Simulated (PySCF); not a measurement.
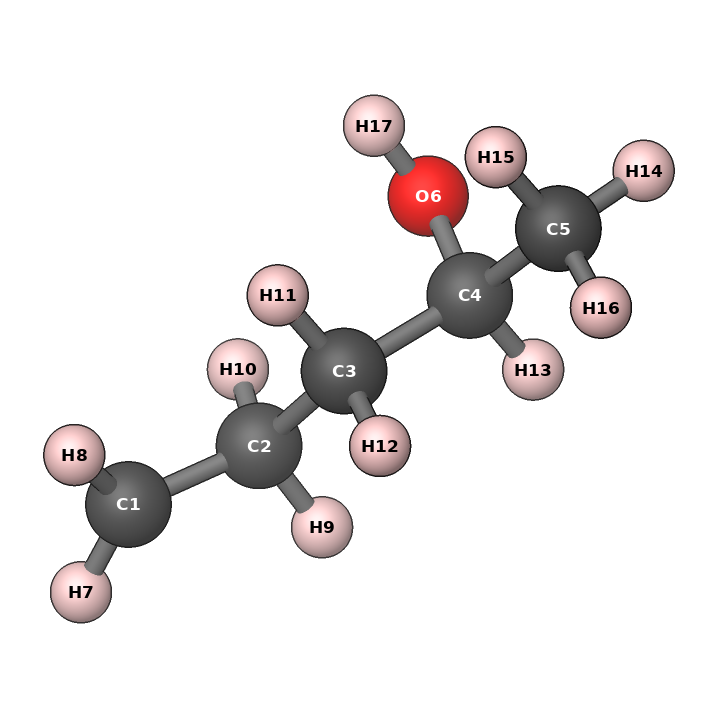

Charge 0, doublet. The computed structure is the end point of a GFN2-xTB optimisation. No frequency run is at hand to confirm it as a minimum. Properties computed with UKS B3LYP, pcH-1 on C H O, non-relativistic (PySCF 2.14.0).

Give the isotropic hyperfine couplings (Fermi-contact term alone) of C1, C2, C3, C4, C5, O6, H7, H8, H9, H10, H11, H12, H13, H14, H15, H16, H17.

| atom | isotope | a_iso (MHz) |
| --- | --- | --- |
| C1 | 13C | 89.2 |
| C2 | 13C | −34.0 |
| C3 | 13C | 17.8 |
| C4 | 13C | 0.2 |
| C5 | 13C | 1.9 |
| O6 | 17O | −2.3 |
| H7 | 1H | −63.1 |
| H8 | 1H | −63.0 |
| H9 | 1H | 44.4 |
| H10 | 1H | 167.4 |
| H11 | 1H | −1.5 |
| H12 | 1H | −2.5 |
| H13 | 1H | 0.3 |
| H14 | 1H | 0.3 |
| H15 | 1H | 0.0 |
| H16 | 1H | −0.1 |
| H17 | 1H | −0.3 |

Time and hardware: the PySCF run behind this (17 atoms in its input) took 44 s on one thread of Arm Neoverse V2, with a peak memory of 0.96 GiB. The host was shared with other jobs.
